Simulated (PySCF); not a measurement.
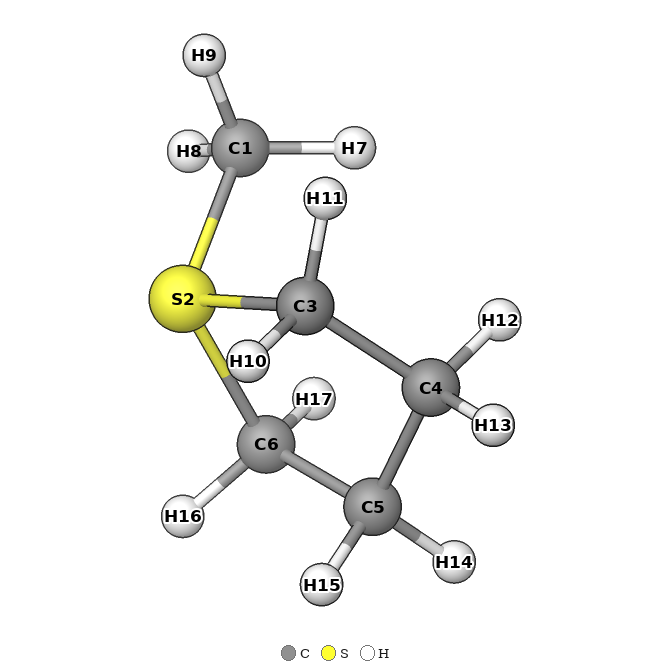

The species has charge +1 and is a spin singlet. Computed geometry: PBE0-D3(BJ)/def2-SVP optimisation. No frequency run is at hand to confirm it as a minimum. Method: TDDFT ωB97X-D/def2-SVPD, vertical, gas phase, core orbitals frozen in the response (PySCF 2.14.0), and the same with a continuum solvent (IEF-PCM, Bondi radii x 1.2, gas-phase geometry).

How do HOMO–LUMO gap (eV), lowest singlet (eV) change in acetone (ε = 20.5), water (ε = 78.4)?

```csv
medium,HOMO–LUMO gap (eV),lowest singlet (eV)
gas phase,12.74,7.76
acetone,12.71,7.74
water,12.71,7.74
```

Time and hardware: 3 timed runs behind this (TDDFT wB97X-D/def2-SVPD; inputs of 17 atoms) took 71 to 94 s of wall time each, on one thread (processor not recorded).
